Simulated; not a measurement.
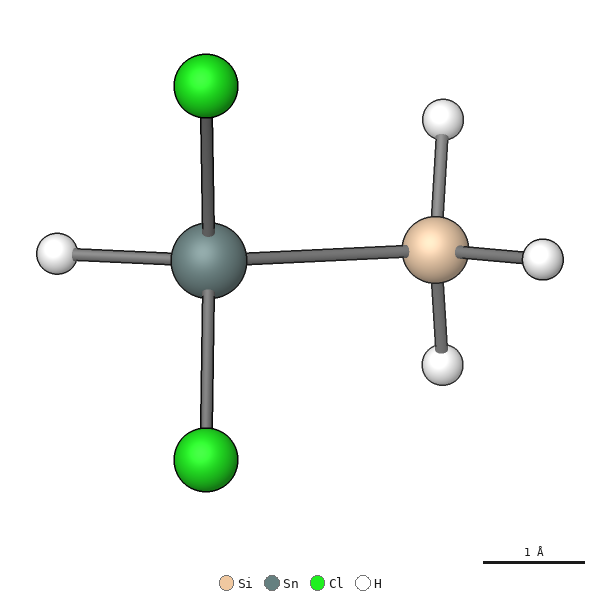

The structure as it stands in the input.

Input:

```yaml
crystal:
  periodic: [false, false, false]
  atoms:
    - {symbol: Si, position_ang: [-0.414005, 1.324309, -0.168892]}
    - {symbol: Sn, position_ang: [0.175070, -1.130316, 0.263935]}
    - {symbol: Cl, position_ang: [2.333130, -1.193084, 1.144368]}
    - {symbol: Cl, position_ang: [0.306368, -2.199369, -1.803962]}
    - {symbol: H, position_ang: [-0.417249, 2.043287, 1.128537]}
    - {symbol: H, position_ang: [-1.755379, 1.382303, -0.799487]}
    - {symbol: H, position_ang: [0.624005, 1.867302, -1.075550]}
    - {symbol: H, position_ang: [-0.759839, -2.151531, 1.255151]}
basis:
  gaussian: {orbitals: def2-SVP}
hamiltonian: {xc: {name: BLYP}, dispersion: d3bjatm}
md: {timestep: 2 fs, n_steps: 30, ensemble: nvt_nose_hoover, temperature: 1500, initial_velocities: maxwell_boltzmann, seed: 495}
```

Command:

```sh
dft run in.yaml --threads 4 --pin off --events-out ev --progress --plain --max-ram 10444MiB
```

What the program printed (its end):

```
mean field -38808.52231417 eV, -1426.1868896844 hartree, gradient 9.2e-6 eV, S^2 0.000000; 1 other end points of the search recorded, 0 dependent functions left out
the calculation of the forces begins
reference -38808.52269705 eV, -1426.1869037552 hartree; 37, 37 occupied and 63, 63 virtual orbitals, 1109 factors
md step    30: t =    60.00 fs  T =  1019.4 K  F+E_penalty+E_count = -38809.04225100 eV  E_kin = 0.790578 eV  conserved = -38808.34946754 eV  (26 SCF iters, 5 dispersion substeps)
Total energy: -38809.04263389 eV, -1426.2060110814 hartree
Atom 0 at    -0.093651     1.469651    -0.004314 Å, force     1.490342    -2.370889    -0.076437 eV/Å
Atom 1 at     0.121057    -1.253856     0.246554 Å, force     0.373077     0.875986    -0.887031 eV/Å
Atom 2 at     2.336666    -0.770308     1.263131 Å, force    -0.435258    -0.305389    -0.358354 eV/Å
Atom 3 at     0.181065    -2.319737    -2.013514 Å, force     0.110788     0.354062     0.888216 eV/Å
Atom 4 at     0.146780     1.709173     1.394539 Å, force     0.407986     0.514840     0.898294 eV/Å
Atom 5 at    -1.181386     2.167480    -0.497776 Å, force    -2.191347     1.009895    -0.775177 eV/Å
Atom 6 at     0.983769     1.572530    -1.012856 Å, force     0.437823     0.200842     0.117060 eV/Å
Atom 7 at    -0.539966    -2.443575     1.279120 Å, force    -0.193412    -0.279347     0.193429 eV/Å
Dipole moment:    -0.555525     0.471009     0.237990 e Å
```

The calculation finished and met its thresholds.

Time and hardware: the run behind this (8 atoms in its input) took 28 s (wall time) on 4 threads of Arm Neoverse V2. The host was shared, and the program was a development build.
